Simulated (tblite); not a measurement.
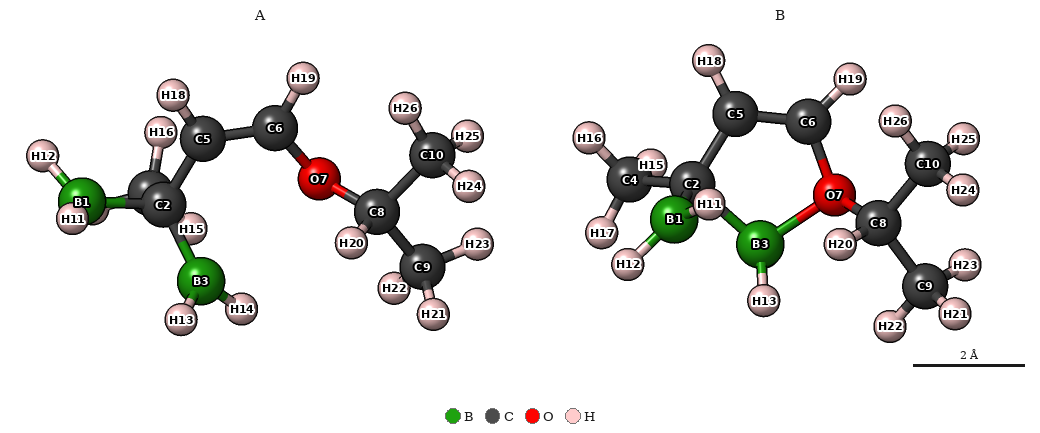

Two geometries of C$_{7}$H$_{16}$B$_{2}$O, drawn at one scale. One is the start of a relaxation, the other its converged end. The picture is a ball-and-stick view, seen at a tilt.

The calculation used GFN2-xTB geometry optimisation, gas phase in tblite. 

Question: Which of the two is the end point?

Answer: Structure B is the relaxed one. The largest move after the best rigid fit is that of H12, 2.47 Å. Largest moves by element: H 2.47 Å, B 1.40 Å, C 0.91 Å, O 0.30 Å. Some distances before and after: B3–O7 2.859 → 1.652 Å, B3–C6 3.071 → 2.426 Å, C2–B3 1.546 → 1.692 Å, B1–C2 1.600 → 1.543 Å. New bonds form: B3–O7 (2.86 → 1.65 Å). Among the angles between lasting bonds that change: B3–C2–C5 118.7° → 100.0°, B1–C2–B3 113.5° → 96.0°, C2–B3–H14 126.8° → 110.8°. Groups turn about C8–C9 by about 35°, C2–C4 by about 35°, O7–C8 by about 25°. The energy falls by 194.3 kJ/mol in 234 geometry steps. The run took 5.3 s on 1 thread of AMD EPYC, on a shared host.
